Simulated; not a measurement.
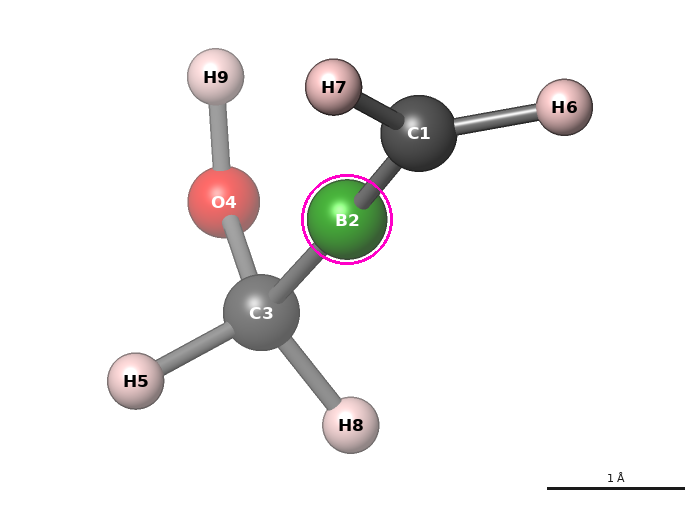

Orthographic view. Distant atoms are faded towards the background colour. The computed structure is the end point of a PBE0-D4/def2-TZVP optimisation. No frequency run is at hand to confirm it as a minimum.

### Which atoms are bonded to the circled atom?

The circled atom is B2; it is bonded to C1, C3.

### Which atom is nearest the viewer?

H7, 2.4 Å in front of the mean position.

### Of C1 and B2, which is nearer the viewer?

C1; the bond to B2 points away from the viewer, so it looks shorter than its 1.38 Å.

### What is the shortest path along bonds from the circled atom to H9?

B2–C3–O4–H9, 3 bonds; through space the two are 2.50 Å apart.

Time and hardware: the PBE0-D4/def2-TZVP run behind this (9 atoms in its input) took 32 s of wall time on 2 threads of Intel Xeon 6975P-C. The host was shared with other jobs. The program was a development build.
